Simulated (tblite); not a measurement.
Geometry relaxation, with input and output: C$_{2}$H$_{12}$O$_{2}$Si$_{4}$ (part 1 of 2)

- system: C$_{2}$H$_{12}$O$_{2}$Si$_{4}$
- method: GFN2-xTB geometry optimisation, gas phase (tblite 0.8.0)

It belongs to a series of runs on one base structure; here: constitutional isomer.

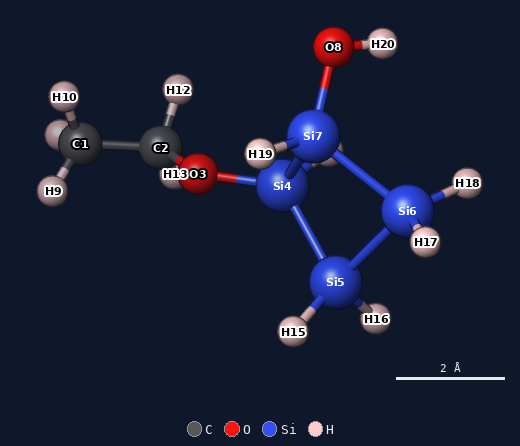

The structure as given in the input (ball-and-stick view, seen at a tilt; atoms are numbered from 1 in the order of the input).

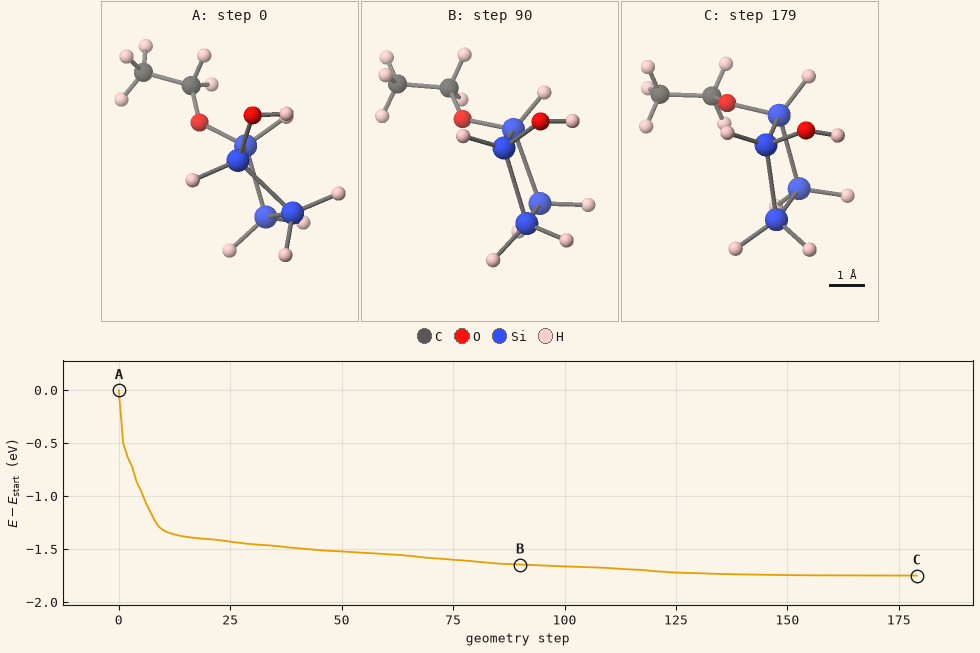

Frames of the relaxation (ball-and-stick view, seen at a tilt) above the curves, on which the letters mark them (steps are counted from 0).

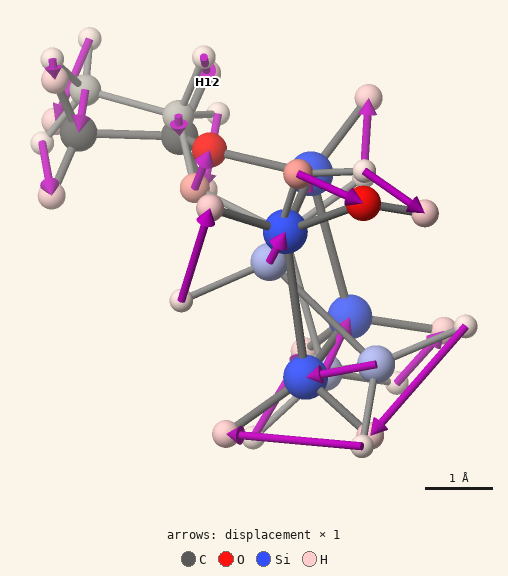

Start (faint) and end (solid) with the displacements as pink arrows, at true length (ball-and-stick view, seen at a tilt). The two geometries are laid on each other by the best rigid fit. The energy falls by 1.749 eV in 179 geometry steps. The largest force component goes from 3.4 to 0.006 eV/Å. H17 moves most after the best rigid fit: 2.32 Å. Largest moves by element: H 2.32 Å, O 1.14 Å, Si 1.11 Å, C 0.67 Å. Among the contacts that change: Si4–Si5 2.180 → 2.370 Å, Si5–Si6 2.243 → 2.367 Å, C2–O3 1.301 → 1.393 Å, Si4–Si7 2.255 → 2.337 Å. Among the angles that change: Si7–Si4–H14 106.5° → 128.3°, O8–Si7–H19 114.5° → 96.2°, O3–Si4–Si5 127.4° → 109.4°. (Atoms are counted from 1 in the order of the input.)

These pictures come from the run below.

Input
```
{"job": {"kind": "relax", "xc": "GFN2-xTB", "basis": "xTB"}, "charge": 0, "multiplicity": 1}
C      3.517600    -0.815200    -0.605000
C      2.105600    -0.554800    -1.035900
O      1.224800    -0.062900    -0.214700
Si    -0.323200     0.328800    -0.365100
Si    -1.288000     2.177500     0.271200
Si    -3.024900     0.934200     0.955900
Si    -1.487000    -0.666400     1.289600
O     -1.980300    -2.248700     0.895100
H      4.003200    -0.032800    -0.008200
H      3.557700    -1.767500    -0.034700
H      4.138000    -0.937100    -1.530100
H      1.728800    -1.568800    -1.386900
H      2.155600     0.040900    -1.958900
H     -0.929100    -0.119000    -1.630500
H     -0.651400     2.925100     1.351100
H     -1.649700     3.028700    -0.889000
H     -3.628600     1.445500     2.178500
H     -3.933900     0.623700    -0.148000
H     -0.783600    -0.547100     2.585900
H     -2.756900    -2.173400     0.276700
```

The first line tells a small driver script what to run in tblite; the rest is the geometry in Å.

Launch command:
```bash
OMP_NUM_THREADS=1 python <driver script> task.json out
```

What the program printed
```
step      E/eV     max force
  0    -691.68321    4.164
  1    -692.18251    2.418
  2    -692.31611    0.864
  3    -692.40621    0.821
  4    -692.54909    0.883
  5    -692.63301    0.936
  6    -692.73893    0.768
  7    -692.82491    0.862
  8    -692.90835    1.078
  9    -692.97197    0.718
 10    -693.00550    0.361
 11    -693.02495    0.332
 12    -693.03847    0.367
 13    -693.05000    0.307
 14    -693.05957    0.228
 15    -693.06642    0.211
 16    -693.07231    0.244
 17    -693.07741    0.204
 18    -693.08166    0.160
 19    -693.08507    0.132
 20    -693.08791    0.120
 21    -693.09098    0.167
 22    -693.09502    0.203
 23    -693.10028    0.199
 24    -693.10648    0.207
 25    -693.11257    0.157
 26    -693.11777    0.175
 27    -693.12293    0.169
 28    -693.12851    0.189
 29    -693.13313    0.160
 30    -693.13668    0.143
 31    -693.13960    0.131
 32    -693.14238    0.135
 33    -693.14537    0.139
 34    -693.14856    0.129
 35    -693.15204    0.135
 36    -693.15637    0.161
 37    -693.16164    0.173
 38    -693.16657    0.153
 39    -693.17055    0.146
 40    -693.17416    0.186
 41    -693.17751    0.184
 42    -693.18129    0.125
 43    -693.18555    0.146
 44    -693.18971    0.142
 45    -693.19319    0.156
 46    -693.19575    0.115
 47    -693.19750    0.099
 48    -693.19961    0.100
 49    -693.20198    0.149
 50    -693.20479    0.147
 51    -693.20738    0.108
 52    -693.20974    0.119
 53    -693.21209    0.137
 54    -693.21499    0.172
 55    -693.21800    0.125
 56    -693.22037    0.132
 57    -693.22224    0.120
 58    -693.22439    0.152
 59    -693.22761    0.146
 60    -693.23054    0.117
 61    -693.23309    0.107
 62    -693.23530    0.128
 63    -693.23805    0.154
 64    -693.24145    0.173
 65    -693.24496    0.158
 66    -693.24896    0.149
 67    -693.25436    0.153
 68    -693.25923    0.183
 69    -693.26356    0.199
 70    -693.26654    0.132
 71    -693.26907    0.129
 72    -693.27220    0.181
 73    -693.27569    0.172
 74    -693.27984    0.144
 75    -693.28324    0.107
 76    -693.28568    0.121
 77    -693.28849    0.144
 78    -693.29213    0.140
 79    -693.29582    0.154
 80    -693.29912    0.267
 81    -693.30371    0.150
 82    -693.30790    0.378
 83    -693.31256    0.147
 84    -693.31612    0.106
 85    -693.31919    0.142
 86    -693.32173    0.113
 87    -693.32284    0.146
 88    -693.32489    0.103
 89    -693.32651    0.126
 90    -693.32832    0.085
 91    -693.33032    0.087
 92    -693.33160    0.080
 93    -693.33331    0.088
 94    -693.33482    0.103
 95    -693.33647    0.111
 96    -693.33827    0.122
 97    -693.34046    0.121
 98    -693.34252    0.152
 99    -693.34442    0.110
100    -693.34597    0.083
101    -693.34736    0.088
102    -693.34864    0.091
103    -693.35012    0.097
104    -693.35143    0.080
105    -693.35246    0.066
106    -693.35346    0.085
107    -693.35466    0.116
108    -693.35644    0.131
109    -693.35877    0.129
110    -693.36207    0.171
111    -693.36406    0.151
112    -693.36706    0.134
113    -693.37119    0.127
114    -693.37333    0.114
115    -693.37514    0.090
116    -693.37661    0.105
117    -693.37818    0.135
118    -693.38092    0.134
119    -693.38645    0.151
120    -693.39054    0.154
121    -693.39356    0.194
122    -693.39547    0.175
123    -693.39919    0.114
124    -693.40179    0.108
125    -693.40393    0.117
126    -693.40504    0.088
127    -693.40651    0.065
128    -693.40756    0.074
129    -693.40839    0.064
130    -693.40964    0.089
131    -693.41136    0.124
132    -693.41320    0.108
133    -693.41482    0.093
134    -693.41615    0.089
135    -693.41724    0.084
136    -693.41820    0.072
137    -693.41901    0.076
138    -693.41990    0.078
139    -693.42077    0.060
140    -693.42151    0.063
141    -693.42226    0.062
142    -693.42313    0.071
143    -693.42404    0.073
144    -693.42485    0.052
145    -693.42549    0.051
146    -693.42600    0.044
147    -693.42648    0.060
148    -693.42702    0.072
149    -693.42763    0.061
150    -693.42827    0.047
151    -693.42877    0.040
152    -693.42914    0.035
153    -693.42940    0.034
154    -693.42961    0.035
155    -693.42977    0.027
156    -693.42991    0.025
157    -693.43005    0.030
158    -693.43022    0.031
159    -693.43040    0.035
160    -693.43057    0.027
161    -693.43071    0.029
162    -693.43087    0.027
163    -693.43106    0.026
164    -693.43127    0.026
165    -693.43142    0.024
166    -693.43151    0.020
167    -693.43158    0.016
168    -693.43164    0.015
169    -693.43169    0.016
170    -693.43176    0.023
171    -693.43185    0.027
172    -693.43196    0.025
173    -693.43206    0.017
174    -693.43213    0.017
175    -693.43216    0.017
176    -693.43219    0.016
177    -693.43222    0.013
178    -693.43224    0.011
179    -693.43226    0.009
```

Trajectory as extended XYZ (Å, eV, eV/Å), 11 of the 180 frames kept, from step=0 to step=179
```
20
Properties=species:S:1:pos:R:3:forces:R:3 step=0 energy=-691.68321
C     3.5176   -0.8152   -0.6050    1.4570  -0.6540   0.3310
C     2.1056   -0.5548   -1.0359    1.0470  -2.1460  -3.4110
O     1.2248   -0.0629   -0.2147   -1.0890   1.5180   2.4920
Si   -0.3232    0.3288   -0.3651    1.1350  -2.0820  -0.8290
Si   -1.2880    2.1775    0.2712   -0.2760   3.2760  -0.6360
Si   -3.0249    0.9342    0.9559   -1.2940   0.2630   0.7560
Si   -1.4870   -0.6664    1.2896    0.2390  -2.6920   0.4250
O    -1.9803   -2.2487    0.8951   -1.0840   1.4040  -0.4560
H     4.0032   -0.0328   -0.0082   -0.4450  -0.0780  -0.1260
H     3.5577   -1.7675   -0.0347    0.1430   0.6580  -0.2140
H     4.1380   -0.9371   -1.5301   -0.5090  -0.0280   0.8120
H     1.7288   -1.5688   -1.3869    0.2110   0.5540   0.0120
H     2.1556    0.0409   -1.9589   -0.0420   0.2950  -0.1670
H    -0.9291   -0.1190   -1.6305    0.1920   0.0520  -0.3340
H    -0.6514    2.9251    1.3511    0.0130   0.2170  -0.0870
H    -1.6497    3.0287   -0.8890    0.1790   0.2470   0.3410
H    -3.6286    1.4455    2.1785   -0.5070   0.0230  -0.0460
H    -3.9339    0.6237   -0.1480   -0.3000   0.0840   0.1500
H    -0.7836   -0.5471    2.5859   -0.3090  -0.3920  -0.0220
H    -2.7569   -2.1734    0.2767    1.2400  -0.5200   1.0070
20
Properties=species:S:1:pos:R:3:forces:R:3 step=18 energy=-693.08166
C     3.5630   -0.8400   -0.6305    0.0190   0.0030  -0.0050
C     2.1811   -0.5957   -1.2069   -0.0580   0.0690   0.0110
O     1.3616    0.0191   -0.2529   -0.0320   0.0740   0.0360
Si   -0.2546    0.2450   -0.3362   -0.0700   0.0480   0.0890
Si   -1.3002    2.3113    0.1504    0.0210   0.0100  -0.0440
Si   -3.0514    1.0386    1.0925    0.1540   0.0390   0.0160
Si   -1.5546   -0.7544    1.3391    0.0250  -0.0730   0.0110
O    -2.1442   -2.2602    1.0795   -0.0410  -0.0590   0.0240
H     3.8824    0.0321   -0.0678    0.0060   0.0450   0.0120
H     3.5536   -1.6997    0.0318    0.0300  -0.0080   0.0550
H     4.2637   -1.0103   -1.4408    0.0850  -0.0930  -0.0030
H     1.7268   -1.5383   -1.5299    0.0100  -0.0480  -0.0200
H     2.2507    0.0527   -2.0860    0.0000   0.1030  -0.0430
H    -0.6213   -0.1561   -1.7156   -0.0650  -0.0370  -0.0620
H    -0.6331    3.1343    1.1766   -0.0020  -0.0190  -0.0260
H    -1.5852    3.3196   -0.8897   -0.0110  -0.1150   0.0260
H    -3.8943    1.5002    2.2016    0.0430   0.0560   0.0240
H    -4.0643    0.7016    0.0721   -0.0620   0.0260  -0.0170
H    -0.9597   -1.0210    2.6534   -0.0350  -0.0070  -0.0400
H    -2.7251   -2.4683    0.3561   -0.0180  -0.0150  -0.0440
20
Properties=species:S:1:pos:R:3:forces:R:3 step=36 energy=-693.15637
C     3.5565   -0.7802   -0.5830    0.0600   0.0070   0.0630
C     2.2176   -0.4862   -1.2278   -0.0300   0.0010  -0.0120
O     1.3478    0.0982   -0.3028   -0.1610  -0.0070  -0.0060
Si   -0.2864    0.1486   -0.3435    0.0430   0.0430   0.0980
Si   -1.2544    2.2267    0.1241    0.0160  -0.0120   0.0070
Si   -2.9896    1.0667    1.1764    0.0750  -0.0950   0.0670
Si   -1.6250   -0.8781    1.3107   -0.0370   0.0850   0.0060
O    -2.3132   -2.3436    1.0375    0.0500   0.0380   0.0070
H     3.9640    0.1269   -0.1513    0.0540   0.1140   0.0090
H     3.4513   -1.5104    0.2113   -0.0470  -0.1050   0.0500
H     4.2401   -1.1587   -1.3343    0.0920  -0.0540  -0.0230
H     1.7776   -1.4090   -1.6214   -0.0010  -0.0160  -0.0380
H     2.3639    0.2052   -2.0675   -0.0760   0.0250   0.0010
H    -0.6988   -0.2857   -1.6973    0.0230  -0.0780  -0.1160
H    -0.5385    3.1534    1.0125    0.0310  -0.0060  -0.0100
H    -1.6121    3.0961   -1.0006   -0.0190   0.0450  -0.0740
H    -3.6489    1.6812    2.3376    0.0220  -0.0700   0.0100
H    -4.1150    0.8722    0.2428   -0.0750  -0.0040   0.0240
H    -1.0581   -1.2133    2.6228   -0.0310  -0.0130  -0.0600
H    -2.7839   -2.5992    0.2507    0.0090   0.1000  -0.0040
```

Timing: the GFN2-xTB geometry optimisation behind this (20 atoms in its input) took 2.3 s (wall time) on one thread of Arm Neoverse V1, with a peak memory of 0.17 GiB. The host was shared with other jobs.
